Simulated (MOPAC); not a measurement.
# C2H7SbSi: geometry relaxation (part 1 of 3)

- system: C2H7SbSi
- method: PM6-DH2, closed shell, dispersion DH2, COSMO solvent dmso (MOPAC 23.2.5)

The atoms were displaced at random from an optimised geometry.

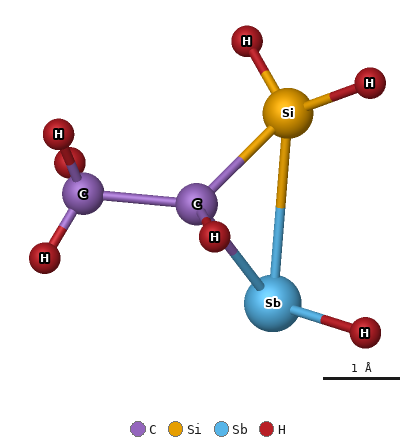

The structure as given in the input (ball-and-stick view, seen at a tilt). Sticks mark near contacts. Bond lengths as drawn: C–C 1.53 Å, C–H 1.02 to 1.10 Å, C–Sb 2.29 Å, C–Si 1.87 Å, H–Sb 1.70 Å, H–Si 1.37 to 1.44 Å and Sb–Si 2.66 Å.

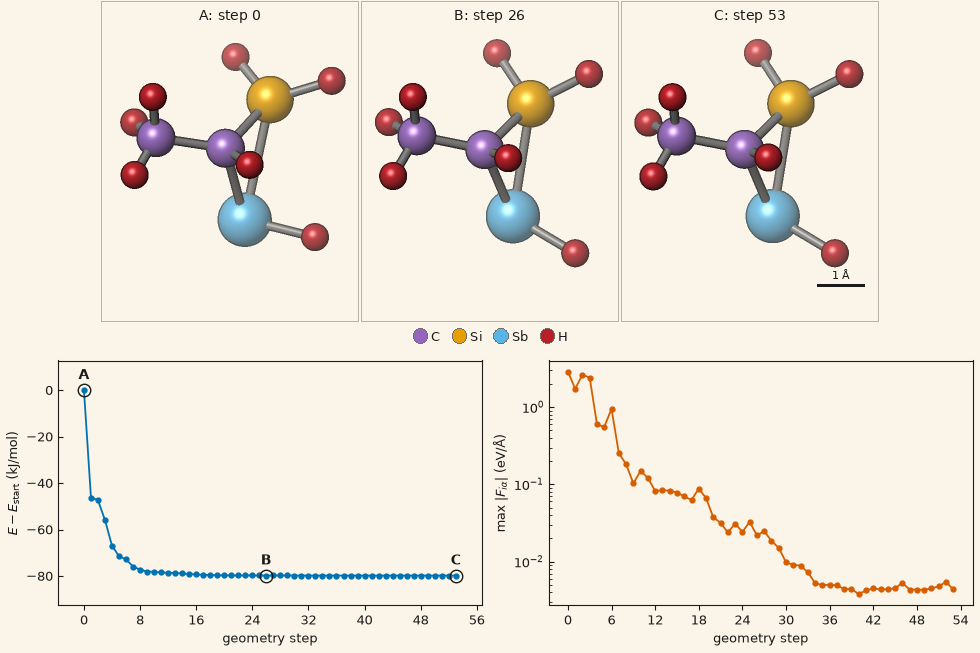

Frames of the relaxation (ball-and-stick view, seen at a tilt) above the curves, on which the letters mark them (steps are counted from 0).

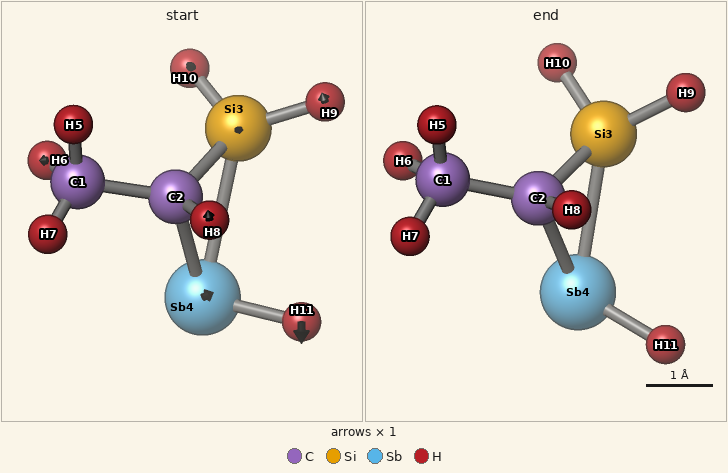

Before (left) and after (right) the relaxation, at one scale (ball-and-stick view, seen at a tilt). The black arrows give the displacements, at true length. H11 moves most after the best rigid fit: 0.35 Å. By element the largest moves are H 0.35 Å, Sb 0.20 Å, Si 0.10 Å, C 0.04 Å. Among the contacts that change: Si3–Sb4 2.661 → 2.475 Å, Si3–H10 1.368 → 1.498 Å, C1–H7 1.017 → 1.100 Å, Si3–H9 1.441 → 1.495 Å. Among the angles that change: Si3–Sb4–H11 88.0° → 104.7°, H9–Si3–H10 117.3° → 105.5°, C2–Sb4–H11 90.2° → 100.6°. After 53 geometry steps the energy has fallen by 79.8 kJ/mol. Largest force component: 2.9 eV/Å at the start, 0.0044 eV/Å at the end. (Atoms are counted from 1 in the order of the input.)

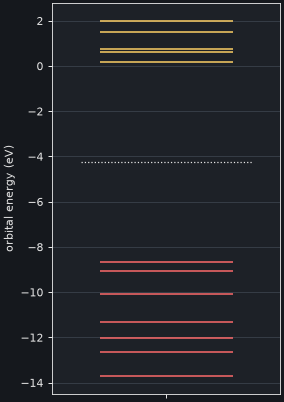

Orbital energies near the frontier; the dotted line parts filled from empty levels, and levels within 0.02 eV of each other stand side by side. Highest filled −8.67 eV, lowest empty 0.16 eV, 8.83 eV apart.

These pictures come from the run below.

Input (input.mop):
```
GNORM=0.05 CHARGE=0 EPS=46.8 EF CYCLES=300 PM6-DH2 THREADS=1 AUX(PRECISION=6)


C -0.853316 1 1.250244 1 -0.388836 1
C -0.410946 1 -0.113015 1 0.136949 1
Si 1.364192 1 -0.447270 1 0.639343 1
Sb 0.254564 1 -1.552515 1 -1.511823 1
H -0.963145 1 1.895818 1 0.489789 1
H -0.038660 1 1.687251 1 -0.936982 1
H -1.732370 1 1.216072 1 -0.899749 1
H -1.209336 1 -0.613277 1 0.685467 1
H 1.531456 1 -1.220604 1 1.843325 1
H 2.245980 1 0.576401 1 0.424538 1
H -0.173039 1 -2.879955 1 -0.534721 1
```

Run as:
```bash
mopac input.mop
```

Output:
```
MOPAC v23.2.5
PM6-DH2 CALCULATION RESULTS

 *  PM6-DH2    - CORRECT DISPERSION AND HYDROGEN BOND TERMS USING PM6-DH2
 *
 *
 *
 *                 CHARGE ON SYSTEM = 0
 *
 *
 *
 *  EPS=46.8   - USE COSMO IMPLICIT SOLVATION MODEL
 *  EF         - USE EF ROUTINE FOR MINIMUM SEARCH
 *  THREADS=1  - MULTI-THREADING NOT USED
 *  CYCLES=    - DO A MAXIMUM OF 300 STEPS
 *  GNORM      - EXIT WHEN GRADIENT NORM DROPS BELOW 0.050
 *  AUX        - OUTPUT AUXILIARY INFORMATION
GNORM=0.05 CHARGE=0 EPS=46.8 EF CYCLES=300 PM6-DH2 THREADS=1 AUX(PRECISION=6)

   ATOM   CHEMICAL          X               Y               Z
  NUMBER   SYMBOL      (ANGSTROMS)     (ANGSTROMS)     (ANGSTROMS)

     1       C         -0.85331600  *   1.25024400  *  -0.38883600  *
     2       C         -0.41094600  *  -0.11301500  *   0.13694900  *
     3      Si          1.36419200  *  -0.44727000  *   0.63934300  *
     4      Sb          0.25456400  *  -1.55251500  *  -1.51182300  *
     5       H         -0.96314500  *   1.89581800  *   0.48978900  *
     6       H         -0.03866000  *   1.68725100  *  -0.93698200  *
     7       H         -1.73237000  *   1.21607200  *  -0.89974900  *
     8       H         -1.20933600  *  -0.61327700  *   0.68546700  *
     9       H          1.53145600  *  -1.22060400  *   1.84332500  *
    10       H          2.24598000  *   0.57640100  *   0.42453800  *
    11       H         -0.17303900  *  -2.87995500  *  -0.53472100  *

          CARTESIAN COORDINATES

    NO.       ATOM           X           Y           Z

     1         C         -0.8533      1.2502     -0.3888
     2         C         -0.4109     -0.1130      0.1369
     3        Si          1.3642     -0.4473      0.6393
     4        Sb          0.2546     -1.5525     -1.5118
     5         H         -0.9631      1.8958      0.4898
     6         H         -0.0387      1.6873     -0.9370
     7         H         -1.7324      1.2161     -0.8997
     8         H         -1.2093     -0.6133      0.6855
     9         H          1.5315     -1.2206      1.8433
    10         H          2.2460      0.5764      0.4245
    11         H         -0.1730     -2.8800     -0.5347

           Empirical Formula: C2 H7 Si Sb  =    11 atoms

      MOLECULAR POINT GROUP   :   C1

      RHF CALCULATION, NO. OF DOUBLY OCCUPIED LEVELS = 12

          Geometry optimization using EF

          *********************************************
          *                                           *
          *                 WARNING                   *
          *                                           *
          *********************************************

          Dispersion parameters missing for Silicon
          Dispersion parameters missing for Antimony

          *********************************************
          *                                           *
          *              END OF WARNING               *
          *                                           *
          *********************************************

          DIAGONAL MATRIX USED AS START HESSIAN

 CYCLE:     1 TIME:   0.020 TIME LEFT:  2.00D  GRAD.:   157.452 HEAT:  15.96587
 CYCLE:     2 TIME:   0.012 TIME LEFT:  2.00D  GRAD.:    87.717 HEAT:  4.918567
 CYCLE:     3 TIME:   0.012 TIME LEFT:  2.00D  GRAD.:   100.692 HEAT:  4.649816
 CYCLE:     4 TIME:   0.012 TIME LEFT:  2.00D  GRAD.:    81.833 HEAT:  2.589723
 CYCLE:     5 TIME:   0.008 TIME LEFT:  2.00D  GRAD.:    40.352 HEAT:-0.3753125E-01
 CYCLE:     6 TIME:   0.012 TIME LEFT:  2.00D  GRAD.:    26.669 HEAT: -1.118553
 CYCLE:     7 TIME:   0.012 TIME LEFT:  2.00D  GRAD.:    34.717 HEAT: -1.439826
 CYCLE:     8 TIME:   0.008 TIME LEFT:  2.00D  GRAD.:    13.801 HEAT: -2.179596
 CYCLE:     9 TIME:   0.012 TIME LEFT:  2.00D  GRAD.:     9.022 HEAT: -2.498250
 CYCLE:    10 TIME:   0.012 TIME LEFT:  2.00D  GRAD.:     6.812 HEAT: -2.701006
 CYCLE:    11 TIME:   0.008 TIME LEFT:  2.00D  GRAD.:     7.007 HEAT: -2.723991
 CYCLE:    12 TIME:   0.012 TIME LEFT:  2.00D  GRAD.:     6.292 HEAT: -2.793539
 CYCLE:    13 TIME:   0.012 TIME LEFT:  2.00D  GRAD.:     4.743 HEAT: -2.817007
 CYCLE:    14 TIME:   0.008 TIME LEFT:  2.00D  GRAD.:     4.273 HEAT: -2.849860
 CYCLE:    15 TIME:   0.008 TIME LEFT:  2.00D  GRAD.:     4.740 HEAT: -2.890192
 CYCLE:    16 TIME:   0.012 TIME LEFT:  2.00D  GRAD.:     4.428 HEAT: -2.943995
 CYCLE:    17 TIME:   0.008 TIME LEFT:  2.00D  GRAD.:     3.755 HEAT: -2.994937
 CYCLE:    18 TIME:   0.012 TIME LEFT:  2.00D  GRAD.:     3.704 HEAT: -3.029645
 CYCLE:    19 TIME:   0.012 TIME LEFT:  2.00D  GRAD.:     3.982 HEAT: -3.055420
 CYCLE:    20 TIME:   0.012 TIME LEFT:  2.00D  GRAD.:     3.218 HEAT: -3.072240
 CYCLE:    21 TIME:   0.012 TIME LEFT:  2.00D  GRAD.:     1.900 HEAT: -3.087903
 CYCLE:    22 TIME:   0.008 TIME LEFT:  2.00D  GRAD.:     1.416 HEAT: -3.096798
 CYCLE:    23 TIME:   0.020 TIME LEFT:  2.00D  GRAD.:     1.371 HEAT: -3.101262
 CYCLE:    24 TIME:   0.008 TIME LEFT:  2.00D  GRAD.:     1.817 HEAT: -3.092583
 CYCLE:    25 TIME:   0.012 TIME LEFT:  2.00D  GRAD.:     1.326 HEAT: -3.094932
 CYCLE:    26 TIME:   0.012 TIME LEFT:  2.00D  GRAD.:     1.727 HEAT: -3.100640
 CYCLE:    27 TIME:   0.012 TIME LEFT:  2.00D  GRAD.:     1.316 HEAT: -3.103719
 CYCLE:    28 TIME:   0.012 TIME LEFT:  2.00D  GRAD.:     1.037 HEAT: -3.099054
 CYCLE:    29 TIME:   0.012 TIME LEFT:  2.00D  GRAD.:     0.586 HEAT: -3.101095
 CYCLE:    30 TIME:   0.012 TIME LEFT:  2.00D  GRAD.:     0.501 HEAT: -3.101539
 CYCLE:    31 TIME:   0.008 TIME LEFT:  2.00D  GRAD.:     0.575 HEAT: -3.103512
 CYCLE:    32 TIME:   0.012 TIME LEFT:  2.00D  GRAD.:     0.533 HEAT: -3.104685
 CYCLE:    33 TIME:   0.012 TIME LEFT:  2.00D  GRAD.:     0.423 HEAT: -3.106511
 CYCLE:    34 TIME:   0.008 TIME LEFT:  2.00D  GRAD.:     0.357 HEAT: -3.106615
 CYCLE:    35 TIME:   0.012 TIME LEFT:  2.00D  GRAD.:     0.298 HEAT: -3.106775
 CYCLE:    36 TIME:   0.012 TIME LEFT:  2.00D  GRAD.:     0.283 HEAT: -3.106892
 CYCLE:    37 TIME:   0.012 TIME LEFT:  2.00D  GRAD.:     0.277 HEAT: -3.108606
 CYCLE:    38 TIME:   0.012 TIME LEFT:  2.00D  GRAD.:     0.249 HEAT: -3.108582
 CYCLE:    39 TIME:   0.012 TIME LEFT:  2.00D  GRAD.:     0.244 HEAT: -3.108257
 CYCLE:    40 TIME:   0.012 TIME LEFT:  2.00D  GRAD.:     0.221 HEAT: -3.108263
 CYCLE:    41 TIME:   0.012 TIME LEFT:  2.00D  GRAD.:     0.196 HEAT: -3.108224
 CYCLE:    42 TIME:   0.008 TIME LEFT:  2.00D  GRAD.:     0.183 HEAT: -3.108128
 CYCLE:    43 TIME:   0.008 TIME LEFT:  2.00D  GRAD.:     0.186 HEAT: -3.108111
 CYCLE:    44 TIME:   0.016 TIME LEFT:  2.00D  GRAD.:     0.184 HEAT: -3.108146
 CYCLE:    45 TIME:   0.012 TIME LEFT:  2.00D  GRAD.:     0.184 HEAT: -3.108211
 CYCLE:    46 TIME:   0.008 TIME LEFT:  2.00D  GRAD.:     0.189 HEAT: -3.108245
 CYCLE:    47 TIME:   0.008 TIME LEFT:  2.00D  GRAD.:     0.226 HEAT: -3.108159
 CYCLE:    48 TIME:   0.012 TIME LEFT:  2.00D  GRAD.:     0.190 HEAT: -3.108277
 CYCLE:    49 TIME:   0.012 TIME LEFT:  2.00D  GRAD.:     0.191 HEAT: -3.108293
 CYCLE:    50 TIME:   0.012 TIME LEFT:  2.00D  GRAD.:     0.200 HEAT: -3.108403
 CYCLE:    51 TIME:   0.012 TIME LEFT:  2.00D  GRAD.:     0.197 HEAT: -3.108404
 CYCLE:    52 TIME:   0.012 TIME LEFT:  2.00D  GRAD.:     0.204 HEAT: -3.108583
 CYCLE:    53 TIME:   0.012 TIME LEFT:  2.00D  GRAD.:     0.286 HEAT: -3.108057
 CYCLE:    54 TIME:   0.008 TIME LEFT:  2.00D  GRAD.:     0.188 HEAT: -3.108497

 HEAT OF FORMATION IS ESSENTIALLY STATIONARY

 -------------------------------------------------------------------------------
 GNORM=0.05 CHARGE=0 EPS=46.8 EF CYCLES=300 PM6-DH2 THREADS=1 AUX(PRECISION=6)

     GEOMETRY OPTIMISED USING EIGENVECTOR FOLLOWING (EF).
     SCF FIELD WAS ACHIEVED

                              PM6-DH2 CALCULATION

          FINAL HEAT OF FORMATION =         -3.10850 KCAL/MOL =     -13.00595 KJ/MOL
          VAN DER WAALS AREA      =        145.87 SQUARE ANGSTROMS

          DIELECTRIC ENERGY       =         -0.22010 EV
          COSMO AREA              =        145.87 SQUARE ANGSTROMS
          COSMO VOLUME            =        146.92 CUBIC ANGSTROMS

          GRADIENT NORM           =          0.18786          =       0.05664 PER ATOM
          IONIZATION POTENTIAL    =          8.667956 EV
          HOMO LUMO ENERGIES (EV) =         -8.668  0.157
          NO. OF FILLED LEVELS    =         12
          MOLECULAR WEIGHT        =        180.9128         POINT GROUP:  C1

          MOLECULAR DIMENSIONS (Angstroms)

            Atom       Atom       Distance
            H    11    H     5     5.21172
            H     7    H     9     4.55080
            H     8    H    10     3.09475

          SCF CALCULATIONS        =         57

          WALL-CLOCK TIME         =      0.613 SECONDS
          COMPUTATION TIME        =      0.488 SECONDS

   ATOM   CHEMICAL          X               Y               Z
  NUMBER   SYMBOL      (ANGSTROMS)     (ANGSTROMS)     (ANGSTROMS)

     1       C         -0.87369260  *   1.30961948  *  -0.32366126  *
     2       C         -0.43479259  *  -0.07836629  *   0.08629807  *
     3      Si          1.32727789  *  -0.50510604  *   0.52874945  *
     4      Sb          0.32188400  *  -1.59113884  *  -1.45538039  *
     5       H         -1.04042218  *   1.94100556  *   0.56325148  *
     6       H         -0.15323887  *   1.85147423  *  -0.95139367  *
     7       H         -1.82740486  *   1.29254737  *  -0.87192460  *
     8       H         -1.20754898  *  -0.46386285  *   0.79362006  *
     9       H          1.52150044  *  -1.10384795  *   1.88500855  *
    10       H          2.35422664  *   0.58022033  *   0.41989325  *
    11       H         -0.37859788  *  -3.03060344  *  -0.85347235  *

                             CARTESIAN COORDINATES

   1    C       -0.873692597     1.309619481    -0.323661262
   2    C       -0.434792589    -0.078366294     0.086298066
   3   Si        1.327277891    -0.505106040     0.528749451
   4   Sb        0.321883996    -1.591138836    -1.455380392
   5    H       -1.040422180     1.941005562     0.563251478
   6    H       -0.153238869     1.851474233    -0.951393674
   7    H       -1.827404858     1.292547372    -0.871924604
   8    H       -1.207548981    -0.463862852     0.793620056
   9    H        1.521500443    -1.103847952     1.885008552
  10    H        2.354226643     0.580220330     0.419893250
  11    H       -0.378597875    -3.030603439    -0.853472351

           Empirical Formula: C2 H7 Si Sb  =    11 atoms

      MOLECULAR POINT GROUP   :   C1

                  EIGENVALUES
 -26.48359 -21.58550 -17.48568 -15.20211 -14.68244 -13.69840 -12.63513 -12.02894
 -11.33066 -10.07059  -9.05388  -8.66796   0.15716   0.62482   0.76927   1.48473
   1.97071   2.19787   2.68820   3.52941   3.76483   4.51448   4.61021   5.13004
   6.01378   6.09199   6.81915   6.99981 103.72165 103.74904 103.93720 104.10204
 104.19896

              NET ATOMIC CHARGES AND DIPOLE CONTRIBUTIONS

  ATOM NO.   TYPE          CHARGE      No. of ELECS.   s-Pop       p-Pop       d-Pop
    1          C          -0.327275        4.3273     1.06157     3.26570
    2          C          -0.822864        4.8229     1.08912     3.73374
    3         Si          -0.064277        4.0643     1.26374     2.27150     0.52903
    4         Sb           0.750709        4.2493     1.54761     2.69520     0.00648
    5          H           0.123866        0.8761     0.87613
    6          H           0.125471        0.8745     0.87453
    7          H           0.125894        0.8741     0.87411
    8          H           0.201055        0.7989     0.79894
    9          H          -0.004307        1.0043     1.00431
   10          H          -0.012432        1.0124     1.01243
   11          H          -0.095838        1.0958     1.09584
 DIPOLE           X         Y         Z       TOTAL
 POINT-CHG.     0.862    -3.343    -4.914     6.005
 HYBRID        -1.319     0.597     3.884     4.145
 SUM           -0.456    -2.746    -1.030     2.968

          ATOMIC ORBITAL ELECTRON POPULATIONS

     Atom    s        px        py        pz      x^2-y^2     xz        z^2       yz        xy
    1  C   1.06157   1.12715   1.00351   1.13505
    2  C   1.08912   1.27489   1.13331   1.32554
    3 Si   1.26374   0.59391   0.80417   0.87342   0.08306   0.06138   0.13593   0.11115   0.13752
    4 Sb   1.54761   0.76290   0.76930   1.16300   0.00051   0.00165   0.00115   0.00239   0.00079
    5  H   0.87613
    6  H   0.87453
    7  H   0.87411
    8  H   0.79894
    9  H   1.00431
   10  H   1.01243
   11  H   1.09584

 *                    *
 * JOB ENDED NORMALLY *
 *                    *

 TOTAL JOB TIME:             0.62 SECONDS

 == MOPAC DONE ==
```

Trajectory as extended XYZ (Å, eV, eV/Å), 54 frames, from step=0 to step=53:
```
11
Properties=species:S:1:pos:R:3:forces:R:3 step=0 energy=0.69234
C    -0.8533    1.2502   -0.3888    1.8408  -0.5539   2.1701
C    -0.4109   -0.1130    0.1369    0.1283  -0.2717  -0.8830
Si    1.3642   -0.4473    0.6393   -2.6056  -2.0728  -2.8797
Sb    0.2546   -1.5525   -1.5118    1.3662   0.5287   1.9321
H    -0.9631    1.8958    0.4898   -0.3075   0.4099   0.1300
H    -0.0387    1.6873   -0.9370    0.2162   0.6823  -0.6947
H    -1.7324    1.2161   -0.8997   -1.7484   0.1052  -1.1374
H    -1.2093   -0.6133    0.6855   -0.4451   0.2306   0.6675
H     1.5315   -1.2206    1.8433    0.2873  -0.2083   0.7877
H     2.2460    0.5764    0.4245    1.4715   1.5886   0.1540
H    -0.1730   -2.8800   -0.5347   -0.2038  -0.4385  -0.2465
11
Properties=species:S:1:pos:R:3:forces:R:3 step=1 energy=0.21329
C    -0.8276    1.2386   -0.3250   -0.1713   0.8082  -1.7207
C    -0.4163   -0.1166    0.0841   -1.2699  -0.8382   0.6881
Si    1.3054   -0.4952    0.5278    1.2828  -0.6351   0.9991
Sb    0.2789   -1.5311   -1.4580    0.5865  -0.9629  -0.8538
H    -0.9711    1.9078    0.4875   -0.2937   0.5552   0.7261
H    -0.0358    1.7061   -0.9696   -0.4268   0.2570   0.1604
H    -1.7626    1.2195   -0.9555    0.3859   0.1827   0.4611
H    -1.2197   -0.6060    0.7051   -0.0551   0.4129   0.2376
H     1.5319   -1.2245    1.8770   -0.0697   0.4595  -0.7036
H     2.2682    0.6199    0.4341    0.2639   0.2340   0.1691
H    -0.1776   -2.8907   -0.5478   -0.2327  -0.4732  -0.1633
11
Properties=species:S:1:pos:R:3:forces:R:3 step=2 energy=0.20164
C    -0.8261    1.2642   -0.3937   -0.2772  -0.2747   2.6390
C    -0.4419   -0.1436    0.1332   -0.6658   1.2212  -0.9542
Si    1.3072   -0.5210    0.5180    1.3932   0.7098   0.7436
Sb    0.2876   -1.5279   -1.4551    0.1526  -1.1138  -0.8221
H    -0.9807    1.9339    0.5618    0.0972  -0.7826  -1.5137
H    -0.0450    1.7265   -0.9740    0.1101   0.3812  -0.2731
H    -1.7704    1.2271   -0.9397   -0.0209   0.2037  -0.0221
H    -1.2241   -0.5877    0.7538   -0.4837   0.3178   0.4339
H     1.5334   -1.2059    1.8352    0.0744   0.0646  -0.0923
H     2.2815    0.6547    0.4474   -0.2452  -0.3923   0.1347
H    -0.1826   -2.9110   -0.5657   -0.1349  -0.3350  -0.2738
11
Properties=species:S:1:pos:R:3:forces:R:3 step=3 energy=0.11230
C    -0.8324    1.2896   -0.3398    0.1296  -0.8194  -0.4474
C    -0.4691   -0.1230    0.1080    0.5568  -0.0022   0.1930
Si    1.3363   -0.5002    0.5743   -0.9623   0.5760  -2.3940
Sb    0.2858   -1.5591   -1.4860    0.5057   0.1844   1.0417
H    -0.9847    1.9371    0.5144   -0.0820   0.2739   0.1811
H    -0.0506    1.7483   -0.9992   -0.4432  -0.0178   0.3952
H    -1.7693    1.2398   -0.9303    0.1051   0.3041   0.1612
H    -1.2315   -0.5624    0.8097    0.0979   0.4909  -0.2976
H     1.5343   -1.1847    1.7935    0.2663  -0.5403   1.2085
H     2.2839    0.6641    0.4605   -0.0312  -0.1370   0.1967
H    -0.1883   -2.9306   -0.5860   -0.1427  -0.3127  -0.2382
11
Properties=species:S:1:pos:R:3:forces:R:3 step=4 energy=-0.00163
C    -0.8319    1.2720   -0.3370    0.1059  -0.0592  -0.3206
C    -0.4670   -0.1102    0.1121    0.5964  -0.5681  -0.0540
Si    1.3273   -0.4898    0.5257   -0.3125  -0.5172   0.3339
Sb    0.2899   -1.5603   -1.4743    0.3389   0.0327   0.2512
H    -0.9835    1.9355    0.4934   -0.1537   0.4398   0.5830
H    -0.0541    1.7481   -0.9568   -0.1089   0.1485  -0.0655
H    -1.7611    1.2541   -0.9050   -0.2970   0.1828  -0.2133
H    -1.2333   -0.5463    0.7805   -0.1829   0.2489   0.1282
H     1.5335   -1.2050    1.8725   -0.0317   0.3075  -0.5673
H     2.2781    0.6407    0.4964    0.2173   0.2128   0.0232
H    -0.1931   -2.9397   -0.6147   -0.1717  -0.4286  -0.0987
11
Properties=species:S:1:pos:R:3:forces:R:3 step=5 energy=-0.04850
C    -0.8304    1.2663   -0.3416   -0.1586   0.5538   0.2087
C    -0.4583   -0.1211    0.0976   -0.1233  -0.1509   0.3303
Si    1.3192   -0.4971    0.5194    0.2575   0.0296   0.2293
Sb    0.2924   -1.5560   -1.4633    0.2062  -0.3891  -0.2142
H    -0.9871    1.9504    0.5278    0.0061  -0.2942  -0.2821
H    -0.0578    1.7574   -0.9606   -0.1599   0.0899   0.0352
H    -1.7682    1.2650   -0.9182   -0.0119   0.1261   0.0349
H    -1.2384   -0.5306    0.7943    0.0769   0.2712  -0.1226
H     1.5343   -1.1955    1.8336    0.0136   0.0733  -0.0899
H     2.2824    0.6480    0.4993    0.0242  -0.0064   0.0091
H    -0.1979   -2.9592   -0.6316   -0.1306  -0.3033  -0.1388
```
